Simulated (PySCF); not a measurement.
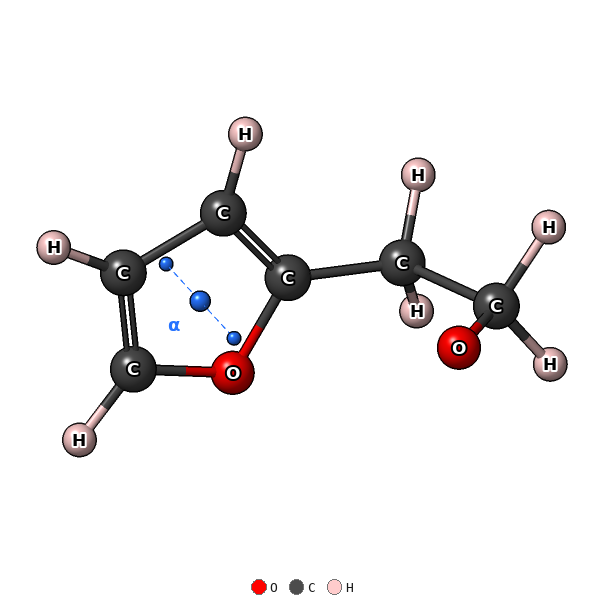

The small points mark where nucleus-independent chemical shifts (NICS) were computed: at the centre of each lettered ring and 1 Å above and below it. The species has charge −1 and is a spin singlet. Geometry: an image of a reaction path computed with GFN2-xTB, not a minimum. Properties computed with GIAO PBE0/pcSseg-1 NMR shielding, non-relativistic, gas phase (PySCF 2.14.0).

Give NICS(0), NICS(1) and the out-of-plane component NICS(1)zz for each ring (means of the two sides).

```tsv
ring	members	NICS(0)	NICS(1)	NICS(1)zz
α	C4O	−11.7	−9.9	−25.1
```

Values in ppm.

### What do the values say about the ring currents?

Ring α: diatropic, as in an aromatic ring. NICS is one index among several.

Cost: the PBE0/pcSseg-1 NMR shielding run behind this (15 atoms in its input) needed 20 s of wall time on one thread of Arm Neoverse V1, with a peak memory of 0.91 GiB. The host was shared, so the time is rough.
